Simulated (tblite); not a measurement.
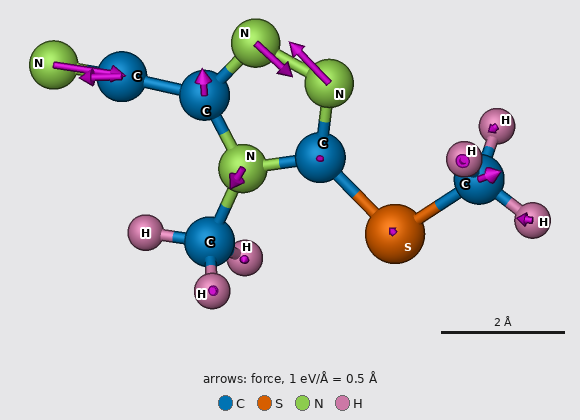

Starting geometry of C$_{5}$H$_{6}$N$_{4}$S with the computed forces as purple arrows. Style: ball-and-stick. Shown at a tilt.

Method: GFN2-xTB geometry optimisation, gas phase in tblite 0.8.0. 

Q: Is this structure relaxed? If not, where do the atoms go?

A: It isn't relaxed: the largest force vector, on an N atom, is 2.49 eV/Å. The final displacements follow the starting forces only in part (cosine between the two patterns 0.33). Over 40 geometry steps the energy falls by 3.81 kcal/mol. The largest moves after the best rigid fit, 0.10 Å, are those of H atoms. Largest moves by element: H 0.10 Å, N 0.09 Å, C 0.07 Å, S 0.02 Å. Among the contacts that change: N–N 1.381 → 1.324 Å, C–C 1.427 → 1.402 Å, C–N 1.166 → 1.147 Å, C–S 1.747 → 1.728 Å. Among the angles between lasting bonds that change: H–C–H 107.7° → 111.0°, S–C–H 111.6° → 108.9°, H–C–H 111.2° → 108.5°.
